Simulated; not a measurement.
# LuPd: one candidate of a structure search, part 2 of 3

Where does this trial cell of LuPd go when cell and atoms are let free?

DFT PBE, scalar-relativistic, plane waves, PAW.

**3. Coarse relaxation**

File input.yaml:

```yaml
crystal:
  lattice:
    - [3.74141475, 0.0, 0.0]
    - [-1.87070737, 3.24016022, 0.0]
    - [0.0, 0.0, 5.83720853]
  atoms:
    - { symbol: Lu, position: [0.0, 0.0, 0.0] }
    - { symbol: Lu, position: [0.0, 0.0, 0.5] }
    - { symbol: Pd, position: [0.33333333, 0.66666667, 0.25] }
    - { symbol: Pd, position: [0.66666667, 0.33333333, 0.75] }
basis:
  ecutwfc: 420
kpoints:
  mp_grid: { grid: [6, 6, 4] }
hamiltonian:
  xc: pbe
scf:
  occupations: { method: gaussian, width: 0.1 }
  lower_state_search: "off"
output:
  forces: true
  stress: true
  eigenvalues: true
relax:
  adjacent_minimum: "off"
  f_tol: 0.04
  max_steps: 70
  cell: { stress_tol: 0.4 }
```

Launch:

```console
$ dft run input.yaml --threads 1 --pin off --max-ram 2560MiB --backend cpu --events-out ev --progress --plain --runs-dir out
```

What it wrote:

```text
Warning: RAYON_NUM_THREADS=1 ignored (pool sized by the plan → 1); use --threads N
Engine: dft, aarch64-unknown-linux-gnu
Pseudopotentials: kind: paw
Pseudopotential: Lu, paw, valence charge 25, recommended cutoff 420 eV (normal), Lu.paw
Pseudopotential: Pd, paw, valence charge 18, recommended cutoff 420 eV (normal), Pd.paw
Functional definition: PBE
  parameter kappa = 0.804
  parameter beta = 0.06672455060314922
  exchange = pbe_x(kappa = kappa, mu = beta*pi^2/3)
  correlation = pbe_c(beta = beta)
Crystal: 4 atoms, lattice volume = 70.763 Å³
Basis set: ecut = 420 eV, 1411 PW (Γ), exchange–correlation on 54×54×80 points (8 copies of the dense FFT grid, shifted against one another)
Bands: 52, of which v1, the nominal top of the filled ones, is band 43 counted from 1 (42 counted from 0)
Symmetry: 24 space group operations
Space group: P63/mmc (ITA 194), of the structure as read, at distance tolerance 4.1e-5 Å
k-points: 21 of 144
Non-local potential: Lu, projectors of the file, l = 0: 3, l = 1: 2, l = 2: 2, l = 3: 3
Non-local potential: Pd, projectors of the file, l = 0: 2, l = 1: 2, l = 2: 2, l = 3: 1
PAW form: soft (Blöchl's): semilocal exchange-correlation on the pseudo side does not see the compensation charge
PAW one-centre angular grid: Lu, 590 points (default); XC on 64 Gauss nodes
PAW one-centre angular grid: Pd, 590 points (default); XC on 64 Gauss nodes
Initial density: superposition of atomic densities (neutral atoms: chi_scale 0, normalization atom), corrected by the library's trained network
Initial wavefunctions: pseudopotential atomic-orbital guess
Functional: x = pbe(κ = 0.804, μ = 0.2195149727645171), c = pbe(β = 0.06672455060314922)
SCF iter   1: F=—  HF=-43410.607900 eV  |F-HF|=—  |Δ(HF+E_count)|=         —  Δρ=6.36e-3  dr2=3.45e-2  ethr=1.77e-3  ⟨swp⟩=6.8  Hψ=4870  notcnv=0  defer=5
preconditioner: auto → Kerker (q_TF=auto, 2.818 Å⁻¹)  [metal: Δε(μ)=0.110 eV  Ē_g=11.655 eV  σ=0.100 eV  W_gap=0.49  n_scr=22 (ndim 8)  ℏωp=35.9 eV  f_vac=0.000  D(μ)=2.71/eV (n_scr^D=22)]
SCF iter   2: F=—  HF=-43410.597193 eV  |F-HF|=—  |Δ(HF+E_count)|=   1.07e-2  Δρ=1.80e-3  dr2=2.49e-3  ethr=4.01e-5  ⟨swp⟩=2.6  Hψ=2393  notcnv=0  defer=18
SCF iter   3: F=—  HF=-43410.597139 eV  |F-HF|=—  |Δ(HF+E_count)|=   5.42e-5  Δρ=1.52e-3  dr2=1.75e-3  ethr=2.90e-6  ⟨swp⟩=3.1  Hψ=2410  notcnv=0  defer=18
SCF iter   4: F=—  HF=-43410.596893 eV  |F-HF|=—  |Δ(HF+E_count)|=   2.46e-4  Δρ=7.47e-4  dr2=5.05e-4  ethr=2.03e-6  ⟨swp⟩=2.1  Hψ=1823  notcnv=0  defer=18
SCF iter   5: F=—  HF=-43410.596770 eV  |F-HF|=—  |Δ(HF+E_count)|=   1.22e-4  Δρ=3.36e-4  dr2=1.19e-4  ethr=5.87e-7  ⟨swp⟩=2.0  Hψ=1889  notcnv=0  defer=18
SCF iter   6: F=—  HF=-43410.596770 eV  |F-HF|=—  |Δ(HF+E_count)|=   2.28e-7  Δρ=2.66e-4  dr2=4.10e-5  ethr=1.39e-7  ⟨swp⟩=2.0  Hψ=1904  notcnv=0  defer=18
SCF iter   7: F=—  HF=-43410.596769 eV  |F-HF|=—  |Δ(HF+E_count)|=   9.22e-7  Δρ=4.80e-5  dr2=1.50e-6  ethr=4.77e-8  ⟨swp⟩=2.5  Hψ=1922  notcnv=0  defer=18
SCF iter   8: F=—  HF=-43410.596769 eV  |F-HF|=—  |Δ(HF+E_count)|=   6.62e-8  Δρ=2.11e-5  dr2=2.94e-7  ethr=1.75e-9  ⟨swp⟩=2.6  Hψ=1936  notcnv=0  defer=18
SCF iter   9: F=-43410.596769 eV  HF=-43410.596769 eV  |F-HF|=2.33e-9  |Δ(HF+E_count)|=   8.06e-8  Δρ=3.93e-6  dr2=1.06e-8  ethr=1.16e-10  ⟨swp⟩=12.1  Hψ=6967  notcnv=0
SCF 1 converged in 9 iterations: F = -43410.596769 eV  dr2 = 1.06e-8
relax step   1: F+E_penalty+E_count = -43410.59676904 eV  Δ(F+E_penalty+E_count) = +0.000e0 eV  max|allowed force component| = 8.095e-17 eV/Å  Δτ_max = 0.0000 Å  P = +39.271 GPa  Ω = 70.763 Å³  (9 SCF iters, dr2 threshold 1.00e-7 eV, accepted)
Crystal: 4 atoms, lattice volume = 78.619 Å³
Basis set: ecut = 420 eV, 1557 PW (Γ), exchange–correlation on 54×54×80 points (8 copies of the dense FFT grid, shifted against one another)
Initial density: handed on by an earlier stage of this run
Initial wavefunctions: those handed on with the density
iter 1 solved again at ethr=1.17e-3 eV; its pass at ethr=3.10e-3 eV (dr2=1.01e0 eV) is discarded
SCF iter   1: F=—  HF=-43412.313425 eV  |F-HF|=—  |Δ(HF+E_count)|=         —  Δρ=2.67e-2  dr2=1.01e0  ethr=1.17e-3  ⟨swp⟩=1.6  Hψ=7441  notcnv=0
preconditioner: auto → Kerker (q_TF=auto, 2.769 Å⁻¹)  [metal: Δε(μ)=0.027 eV  Ē_g=11.333 eV  σ=0.100 eV  W_gap=0.15  n_scr=22 (ndim 8)  ℏωp=34.0 eV  f_vac=0.000  D(μ)=4.28/eV (n_scr^D=36)]
SCF iter   2: F=—  HF=-43412.115668 eV  |F-HF|=—  |Δ(HF+E_count)|=   1.98e-1  Δρ=9.69e-3  dr2=8.13e-2  ethr=1.17e-3  ⟨swp⟩=3.2  Hψ=1928  notcnv=0
SCF iter   3: F=—  HF=-43412.097636 eV  |F-HF|=—  |Δ(HF+E_count)|=   1.80e-2  Δρ=5.78e-3  dr2=2.87e-2  ethr=9.45e-5  ⟨swp⟩=2.3  Hψ=2064  notcnv=0  defer=4
SCF iter   4: F=—  HF=-43412.096626 eV  |F-HF|=—  |Δ(HF+E_count)|=   1.01e-3  Δρ=3.26e-3  dr2=4.68e-3  ethr=3.34e-5  ⟨swp⟩=3.0  Hψ=2807  notcnv=0  defer=4
SCF iter   5: F=—  HF=-43412.089101 eV  |F-HF|=—  |Δ(HF+E_count)|=   7.53e-3  Δρ=1.09e-3  dr2=4.14e-4  ethr=5.45e-6  ⟨swp⟩=3.6  Hψ=2913  notcnv=0  defer=64
SCF iter   6: F=—  HF=-43412.089400 eV  |F-HF|=—  |Δ(HF+E_count)|=   3.00e-4  Δρ=1.39e-3  dr2=1.07e-3  ethr=4.81e-7  ⟨swp⟩=3.0  Hψ=2825  notcnv=0  defer=64
SCF iter   7: F=—  HF=-43412.089126 eV  |F-HF|=—  |Δ(HF+E_count)|=   2.74e-4  Δρ=4.98e-4  dr2=1.18e-4  ethr=4.81e-7  ⟨swp⟩=2.3  Hψ=1943  notcnv=0  defer=64
SCF iter   8: F=—  HF=-43412.089044 eV  |F-HF|=—  |Δ(HF+E_count)|=   8.23e-5  Δρ=1.32e-4  dr2=1.01e-5  ethr=1.38e-7  ⟨swp⟩=3.1  Hψ=2573  notcnv=0  defer=64
SCF iter   9: F=-43412.089041 eV  HF=-43412.089042 eV  |F-HF|=2.38e-7  |Δ(HF+E_count)|=   2.27e-6  Δρ=1.99e-5  dr2=2.88e-7  ethr=4.65e-10  ⟨swp⟩=13.7  Hψ=9493  notcnv=0
SCF 2 converged in 9 iterations: F = -43412.089041 eV  dr2 = 2.88e-7
relax step   2: F+E_penalty+E_count = -43412.08904142 eV  Δ(F+E_penalty+E_count) = -1.492e0 eV  max|allowed force component| = 1.110e-16 eV/Å  Δτ_max = 0.0000 Å  P = +19.753 GPa  Ω = 78.619 Å³  energy of the carried Pulay correction = -5.053e-3 eV  (9 SCF iters, dr2 threshold 4.00e-7 eV, accepted)
Crystal: 4 atoms, lattice volume = 84.799 Å³
Basis set: ecut = 420 eV, 1689 PW (Γ), exchange–correlation on 54×54×80 points (8 copies of the dense FFT grid, shifted against one another)
iter 1 solved again at ethr=6.87e-4 eV; its pass at ethr=3.10e-3 eV (dr2=5.91e-1 eV) is discarded
SCF iter   1: F=—  HF=-43412.876069 eV  |F-HF|=—  |Δ(HF+E_count)|=         —  Δρ=1.95e-2  dr2=5.90e-1  ethr=6.87e-4  ⟨swp⟩=2.0  Hψ=7888  notcnv=0
preconditioner: auto → Kerker (q_TF=auto, 2.735 Å⁻¹)  [metal: Δε(μ)=0.049 eV  Ē_g=11.145 eV  σ=0.100 eV  W_gap=0.27  n_scr=34 (ndim 8)  ℏωp=32.8 eV  f_vac=0.000  D(μ)=4.15/eV (n_scr^D=36)]
SCF iter   2: F=—  HF=-43412.763237 eV  |F-HF|=—  |Δ(HF+E_count)|=   1.13e-1  Δρ=6.74e-3  dr2=4.26e-2  ethr=6.86e-4  ⟨swp⟩=2.8  Hψ=1725  notcnv=0
SCF iter   3: F=—  HF=-43412.755769 eV  |F-HF|=—  |Δ(HF+E_count)|=   7.47e-3  Δρ=4.34e-3  dr2=1.63e-2  ethr=4.95e-5  ⟨swp⟩=2.8  Hψ=2175  notcnv=0  defer=1
SCF iter   4: F=—  HF=-43412.755947 eV  |F-HF|=—  |Δ(HF+E_count)|=   1.78e-4  Δρ=2.70e-3  dr2=3.88e-3  ethr=1.89e-5  ⟨swp⟩=3.0  Hψ=2740  notcnv=0  defer=1
SCF iter   5: F=—  HF=-43412.750634 eV  |F-HF|=—  |Δ(HF+E_count)|=   5.31e-3  Δρ=1.07e-3  dr2=5.78e-4  ethr=4.51e-6  ⟨swp⟩=3.8  Hψ=2854  notcnv=0  defer=5
SCF iter   6: F=—  HF=-43412.751028 eV  |F-HF|=—  |Δ(HF+E_count)|=   3.95e-4  Δρ=1.66e-3  dr2=1.98e-3  ethr=6.73e-7  ⟨swp⟩=3.0  Hψ=2751  notcnv=0  defer=5
SCF iter   7: F=—  HF=-43412.750692 eV  |F-HF|=—  |Δ(HF+E_count)|=   3.36e-4  Δρ=9.81e-4  dr2=6.44e-4  ethr=6.73e-7  ⟨swp⟩=2.0  Hψ=1601  notcnv=0  defer=5
SCF iter   8: F=—  HF=-43412.750556 eV  |F-HF|=—  |Δ(HF+E_count)|=   1.36e-4  Δρ=2.07e-4  dr2=2.85e-5  ethr=6.73e-7  ⟨swp⟩=2.5  Hψ=1943  notcnv=0  defer=5
SCF iter   9: F=—  HF=-43412.750538 eV  |F-HF|=—  |Δ(HF+E_count)|=   1.81e-5  Δρ=8.50e-5  dr2=4.65e-6  ethr=3.31e-8  ⟨swp⟩=3.3  Hψ=2426  notcnv=0  defer=5
SCF iter  10: F=—  HF=-43412.750536 eV  |F-HF|=—  |Δ(HF+E_count)|=   1.26e-6  Δρ=1.10e-5  dr2=6.30e-8  ethr=4.65e-10  ⟨swp⟩=12.3  Hψ=8651  notcnv=0
SCF iter  11: F=-43412.750536 eV  HF=-43412.750536 eV  |F-HF|=4.63e-9  |Δ(HF+E_count)|=   8.59e-8  Δρ=2.89e-6  dr2=7.36e-9  ethr=7.32e-11  ⟨swp⟩=5.9  Hψ=4897  notcnv=0
SCF 3 converged in 11 iterations: F = -43412.750536 eV  dr2 = 7.36e-9
relax step   3: F+E_penalty+E_count = -43412.75053630 eV  Δ(F+E_penalty+E_count) = -6.615e-1 eV  max|allowed force component| = 9.252e-17 eV/Å  Δτ_max = 0.0000 Å  P = +9.307 GPa  Ω = 84.799 Å³  energy of the carried Pulay correction = -8.686e-3 eV  (11 SCF iters, dr2 threshold 4.00e-7 eV, accepted)
[... from here on, the SCF cycles and remarks between the steps are left out ...]
relax step   4: F+E_penalty+E_count = -43413.02278764 eV  Δ(F+E_penalty+E_count) = -2.723e-1 eV  max|allowed force component| = 1.064e-16 eV/Å  Δτ_max = 0.0000 Å  P = +2.999 GPa  Ω = 89.438 Å³  energy of the carried Pulay correction = -1.125e-2 eV  (8 SCF iters, dr2 threshold 4.00e-7 eV, accepted)
relax step   5: F+E_penalty+E_count = -43413.11776258 eV  Δ(F+E_penalty+E_count) = -9.497e-2 eV  max|allowed force component| = 2.197e-16 eV/Å  Δτ_max = 0.0000 Å  P = +0.014 GPa  Ω = 91.045 Å³  energy of the carried Pulay correction = -1.214e-2 eV  (8 SCF iters, dr2 threshold 4.00e-7 eV, accepted)
relax step   6: F+E_penalty+E_count = -43413.12660145 eV  Δ(F+E_penalty+E_count) = -8.839e-3 eV  max|allowed force component| = 6.939e-17 eV/Å  Δτ_max = 0.0000 Å  P = -0.680 GPa  Ω = 90.280 Å³  energy of the carried Pulay correction = -1.178e-2 eV  (8 SCF iters, dr2 threshold 4.00e-7 eV, accepted)
relax step   7: F+E_penalty+E_count = -43413.13036336 eV  Δ(F+E_penalty+E_count) = -3.762e-3 eV  max|allowed force component| = 1.989e-16 eV/Å  Δτ_max = 0.0000 Å  P = +0.195 GPa  Ω = 89.894 Å³  energy of the carried Pulay correction = -1.156e-2 eV  (6 SCF iters, dr2 threshold 4.00e-7 eV, accepted)
relax step   8: F+E_penalty+E_count = -43413.23577117 eV  Δ(F+E_penalty+E_count) = -1.054e-1 eV  max|allowed force component| = 1.480e-16 eV/Å  Δτ_max = 0.0000 Å  P = +1.982 GPa  Ω = 89.894 Å³  stress off target by 4.65e0 GPa  SCF on the basis re-selected at this cell (its energy is not comparable with the rows above)  (8 SCF iters)
relax step   9: F+E_penalty+E_count = -43413.27619019 eV  Δ(F+E_penalty+E_count) = -4.042e-2 eV  max|allowed force component| = 9.252e-17 eV/Å  Δτ_max = 0.0000 Å  P = +0.837 GPa  Ω = 90.529 Å³  energy of the carried Pulay correction = -2.392e-4 eV  (7 SCF iters, dr2 threshold 4.00e-7 eV, accepted)
relax step  10: F+E_penalty+E_count = -43413.29243023 eV  Δ(F+E_penalty+E_count) = -1.624e-2 eV  max|allowed force component| = 5.551e-17 eV/Å  Δτ_max = 0.0000 Å  P = +0.014 GPa  Ω = 90.734 Å³  energy of the carried Pulay correction = -3.311e-4 eV  (7 SCF iters, dr2 threshold 4.00e-7 eV, accepted)
relax step  11: F+E_penalty+E_count = -43413.29409672 eV  Δ(F+E_penalty+E_count) = -1.666e-3 eV  max|allowed force component| = 9.714e-17 eV/Å  Δτ_max = 0.0000 Å  P = -0.054 GPa  Ω = 90.516 Å³  energy of the carried Pulay correction = -2.593e-4 eV  (10 SCF iters, accepted)
Basis set: ecut = 420 eV, 1765 PW (Γ), exchange–correlation on 54×54×100 points (8 copies of the dense FFT grid, shifted against one another)
iter 1 solved again at ethr=5.35e-8 eV; its pass at ethr=3.10e-3 eV (dr2=4.60e-5 eV) is discarded
SCF iter   1: F=—  HF=-43413.294333 eV  |F-HF|=—  |Δ(HF+E_count)|=         —  Δρ=2.01e-4  dr2=1.64e-6  ethr=5.35e-8  ⟨swp⟩=5.2  Hψ=9375  notcnv=0
preconditioner: auto → Kerker (q_TF=auto, 2.705 Å⁻¹)  [metal: Δε(μ)=0.054 eV  Ē_g=11.029 eV  σ=0.100 eV  W_gap=0.30  n_scr=36 (ndim 8)  ℏωp=31.7 eV  f_vac=0.000  D(μ)=3.67/eV (n_scr^D=36)]
SCF iter   2: F=—  HF=-43413.294476 eV  |F-HF|=—  |Δ(HF+E_count)|=   1.43e-4  Δρ=1.03e-4  dr2=4.99e-7  ethr=1.91e-9  ⟨swp⟩=2.1  Hψ=1986  notcnv=0
SCF iter   3: F=—  HF=-43413.294512 eV  |F-HF|=—  |Δ(HF+E_count)|=   3.61e-5  Δρ=3.17e-5  dr2=1.18e-7  ethr=5.81e-10  ⟨swp⟩=3.5  Hψ=2587  notcnv=0
SCF iter   4: F=—  HF=-43413.294515 eV  |F-HF|=—  |Δ(HF+E_count)|=   2.70e-6  Δρ=5.99e-6  dr2=9.63e-9  ethr=1.37e-10  ⟨swp⟩=3.0  Hψ=2335  notcnv=0
SCF iter   5: F=—  HF=-43413.294515 eV  |F-HF|=—  |Δ(HF+E_count)|=  8.15e-10  Δρ=2.20e-6  dr2=3.26e-9  ethr=2.98e-12  ⟨swp⟩=8.2  Hψ=6422  notcnv=0
SCF iter   6: F=-43413.294515 eV  HF=-43413.294515 eV  |F-HF|=2.18e-11  |Δ(HF+E_count)|=  5.02e-10  Δρ=4.54e-7  dr2=1.22e-10  ethr=2.98e-12  ⟨swp⟩=5.7  Hψ=4934  notcnv=0
SCF 12 converged in 6 iterations: F = -43413.294515 eV  dr2 = 1.22e-10
relax step  12: F+E_penalty+E_count = -43413.29451516 eV  Δ(F+E_penalty+E_count) = -4.184e-4 eV  max|allowed force component| = 9.714e-17 eV/Å  Δτ_max = 0.0000 Å  P = -0.052 GPa  Ω = 90.516 Å³  stress off target by 1.10e-1 GPa  SCF on the basis re-selected at this cell (its energy is not comparable with the rows above)  (6 SCF iters)
basis re-selected at this cell: Δ(F+E_penalty+E_count) = -4.184e-4 eV, ΔP = +0.002 GPa vs the last step (what re-selecting the basis moved, of the pressure what is left beyond the Pulay correction that the steps carried, after the strain that the cell walked since its last selection, with what the two solves' SCF thresholds leave and, on support functions, any second-order correction that the steps lacked; it is no measure of the basis error at this ecutwfc). The dense FFT grid was sized anew with the basis: this SCF ran on 27×27×50 points, the steps before it on 27×27×48, so part of this shift can come from that change (see relax.cell in the input reference). This SCF's stress stands 1.10e-1 GPa from its target on what of the cell is left free (relax.cell.stress_tol is 4.00e-1 GPa) and its largest allowed force component is 9.71e-17 eV/Å (relax.f_tol is 4.00e-2 eV/Å): within both
SCF converged after 6 iterations
Free energy (F): -43413.294515 eV
Harris-Foulkes:  -43413.294515 eV  (|F-HF|=2.18e-11)
Internal energy: -43413.276146 eV  (E = F + TS)
E sigma→0 (E₀):  -43413.285331 eV
Entropy (-TS):   -0.018369 eV (-4.592 meV/atom)
Fermi energy:    15.272702 eV
--- Per-component energies (eV) ---
  E_band       = -389.494702
  E_kinetic    = 1869.395592
  E_local      = -17586.567154  (includes V_loc(G=0)·N_el)
  E_nonlocal   = 1585.460898
  E_hartree    = 7320.751237
  E_xc         = -774.986773
  E_vxc        = -941.295600  (∫ρ·V_xc dr)
  E_paw        = -22250.456810  (= ΣΔE_a)
  E_vpaw       = 42.007034  (= ΣTr[D̂ρ^β])
  E_aug_tail   = 0.000500  (compensation charges beyond the density's cutoff)
  E_ewald      = -13576.873635
  E_smearing   = -0.018369  (= −TS)
  E_closure    = 0.000000  (closes the sum)
  Σ components = -43413.294515   (vs F -43413.294515, Δ=0.00e0)
--- Forces (eV/Å), atoms counted from 1 ---
  atom   1  Lu     0.00000000    -0.00000000    -0.00000000
  atom   2  Lu    -0.00000000    -0.00000000     0.00000000
  atom   3  Pd     0.00000000     0.00000000    -0.00000000
  atom   4  Pd    -0.00000000    -0.00000000     0.00000000
  max |Σ_I F_I| component: 1.85e-17 eV/Å
--- Stress (GPa, compression-positive) ---
       -0.110283       0.000000       0.000000
        0.000000      -0.110283       0.000000
        0.000000       0.000000       0.065714
  P = ⅓ Tr σ = -0.0516 GPa (-0.516 kbar)
--- Band table (eV; the first three rows and the last of 21) ---
  k-point 0: bands = ["-69.3297", "-69.3297", "-40.8721", "-40.8709", "-35.1432", "-35.1407", "-35.0323", "-35.0323", "-35.0322", "-35.0322", "-11.6455", "-11.5029", "-11.4978", "-11.4978", "-11.4910", "-11.4910", "8.9408", "10.2793", "10.3133", "10.3133", "10.3463", "10.3463", "10.3507", "10.3601", "10.3804", "10.3804", "10.3939", "10.4124", "10.4126", "10.4126", "10.4128", "11.2249", "11.5229", "11.7355", "11.7355", "11.8482", "11.8865", "11.8865", "12.3957", "12.3957", "12.6323", "12.6323", "13.5559", "17.0573", "17.0573", "17.3267", "18.7270", "18.7270", "19.9194", "19.9194", "20.4889", "20.6652"]
  k-point 1: bands = ["-69.3297", "-69.3297", "-40.8719", "-40.8711", "-35.1428", "-35.1410", "-35.0323", "-35.0323", "-35.0322", "-35.0322", "-11.6250", "-11.5241", "-11.4968", "-11.4968", "-11.4920", "-11.4920", "9.1777", "10.2873", "10.3207", "10.3207", "10.3400", "10.3539", "10.3539", "10.3628", "10.3681", "10.3681", "10.3835", "10.4010", "10.4010", "10.4125", "10.4127", "10.8525", "11.3082", "11.6829", "11.8400", "11.8400", "11.9524", "11.9524", "12.3250", "12.3250", "12.4782", "12.4782", "14.5283", "17.0420", "17.3761", "17.3761", "18.6104", "18.6104", "19.9055", "19.9055", "20.2416", "20.3132"]
  k-point 2: bands = ["-69.3297", "-69.3297", "-40.8715", "-40.8715", "-35.1419", "-35.1419", "-35.0322", "-35.0322", "-35.0322", "-35.0322", "-11.5748", "-11.5748", "-11.4944", "-11.4944", "-11.4944", "-11.4944", "9.8551", "9.8551", "10.3131", "10.3131", "10.3413", "10.3413", "10.3413", "10.3413", "10.3705", "10.3705", "10.3763", "10.3763", "10.3763", "10.3763", "10.4126", "10.4126", "11.4973", "11.4973", "12.0551", "12.0551", "12.0551", "12.0551", "12.2169", "12.2169", "12.2169", "12.2169", "16.0197", "16.0197", "18.0856", "18.0856", "18.0856", "18.0856", "19.9508", "19.9508", "19.9508", "19.9508"]
  k-point 20: bands = ["-69.3293", "-69.3293", "-40.8641", "-40.8641", "-35.1429", "-35.1429", "-35.0376", "-35.0376", "-35.0369", "-35.0369", "-11.6218", "-11.6218", "-11.6084", "-11.6084", "-11.5503", "-11.5503", "10.3362", "10.3362", "10.3650", "10.3650", "10.3677", "10.3677", "10.3767", "10.3767", "10.3834", "10.3834", "10.3855", "10.3855", "10.3928", "10.3928", "11.7557", "11.7557", "11.7835", "11.7835", "12.1437", "12.1437", "12.1938", "12.1938", "12.3464", "12.3464", "14.4124", "14.4124", "15.3029", "15.3029", "16.5646", "16.5646", "16.5992", "16.5992", "18.4000", "18.4000", "19.9419", "19.9419"]
--- Relaxed structure (10 steps of the walk, 10 accepted, 2 SCFs on fresh bases) ---
  F+E_penalty+E_count = -43413.29451516 eV   max|allowed force component| = 9.714e-17 eV/Å   (the final SCF, on the basis selected at the relaxed cell)
  cell:  # Å, volume = 90.5164 Å³
    - [3.7405792842763725, -2.88610678404581e-9, -2.3228039776484932e-34]
    - [-1.8702896396387447, 3.2394366864962056, 6.1904201092094385e-34]
    - [-3.6239476430257422e-34, 9.059869107564353e-34, 7.469974273692766]
  atoms:
    - { symbol: Lu, position: [1.0841288147308032e-34, 7.90202723623521e-35, 1.3747509722105956e-36] }
    - { symbol: Lu, position: [2.6629145498112937e-34, 1.2452851941022834e-34, 0.4999999999999999] }
    - { symbol: Pd, position: [0.3333333333333333, 0.6666666666666665, 0.24999999999999994] }
    - { symbol: Pd, position: [0.6666666666666665, 0.33333333333333326, 0.7499999999999999] }
```

Wall time 70 s (1 thread of Arm Neoverse V2, shared host); peak memory 0.4 GiB.

The steps of the relaxation:

```csv
step,E - E(step 1) (eV/cell),largest force component (eV/Å),pressure (GPa),volume (Å³)
1,0.0000,0.0000,39.27,70.76
2,-1.4923,0.0000,19.75,78.62
3,-2.1538,0.0000,9.31,84.80
4,-2.4260,0.0000,3.00,89.44
5,-2.5210,0.0000,0.01,91.04
6,-2.5298,0.0000,-0.68,90.28
7,-2.5336,0.0000,0.20,89.89
8,-2.6390,0.0000,1.98,89.89
9,-2.6794,0.0000,0.84,90.53
10,-2.6957,0.0000,0.01,90.73
11,-2.6973,0.0000,-0.05,90.52
12,-2.6977,0.0000,-0.05,90.52
```

Step 1 is the start. Steps 8, 12 each repeat the geometry before them on a plane-wave basis chosen anew, so the energy can jump there without any move.

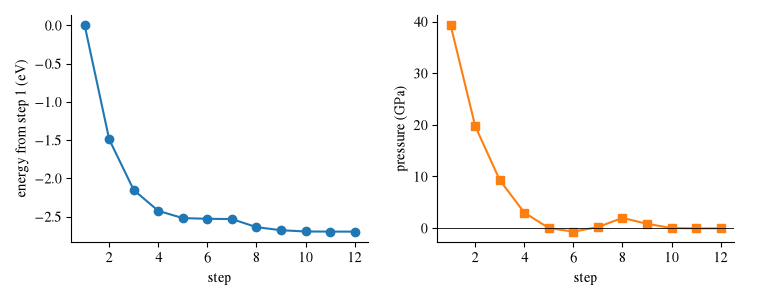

Energy and pressure along the relaxation.

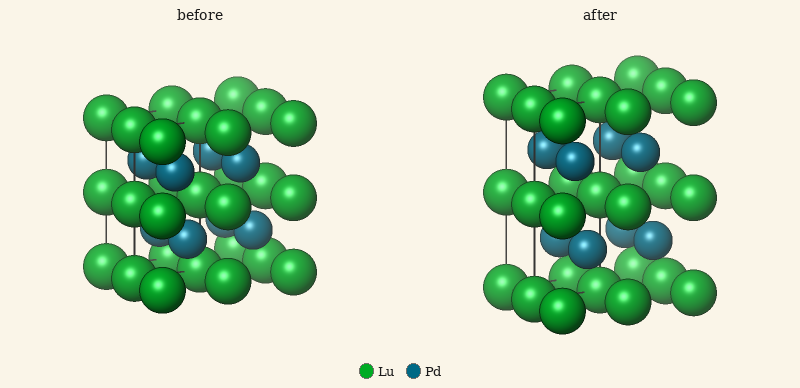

Before and after, at one scale.

|  | before | after | change |
| --- | --- | --- | --- |
| a (Å) | 3.741 | 3.741 | 0.0 % |
| b (Å) | 3.741 | 3.741 | 0.0 % |
| c (Å) | 5.837 | 7.470 | +28.0 % |
| volume (Å³/atom) | 17.69 | 22.63 | +27.9 % |
| shortest distance (Å) | 2.607 | 2.855 | +9.5 % |
| space group (0.01 Å) | P6_3/mmc | P6_3/mmc | same |

The run keeps the 24 symmetry operations of the start, so it could not have lowered the symmetry.

(Part 2 of 3 ends here.)
